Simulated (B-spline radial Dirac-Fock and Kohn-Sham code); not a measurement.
Actinium (Z = 89). Level of theory: a Dirac–Hartree–Slater potential of the neutral atom, no hole, surface-current nucleus; calculated with a radial B-spline solver.

What should this plot look like? Internal conversion coefficients by shell for magnetic multipoles at a transition energy of 45.6 keV (K and L shells).

The shells shown sum to 26.3 (M1), 1310 (M2), 74900 (M3), 2.53 × 10⁶ (M4), 5.80 × 10⁷ (M5). The largest bar is L1 for M1, L1 for M2, L3 for M3, L3 for M4, L3 for M5. The K shell is closed at this energy.

Here it is:

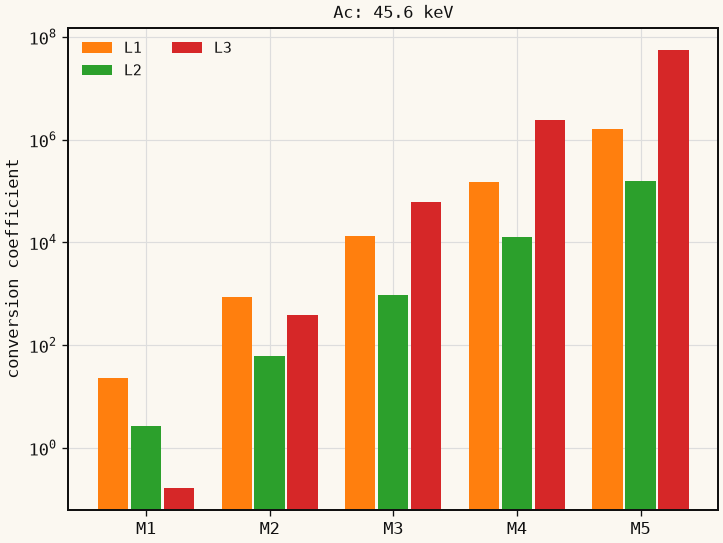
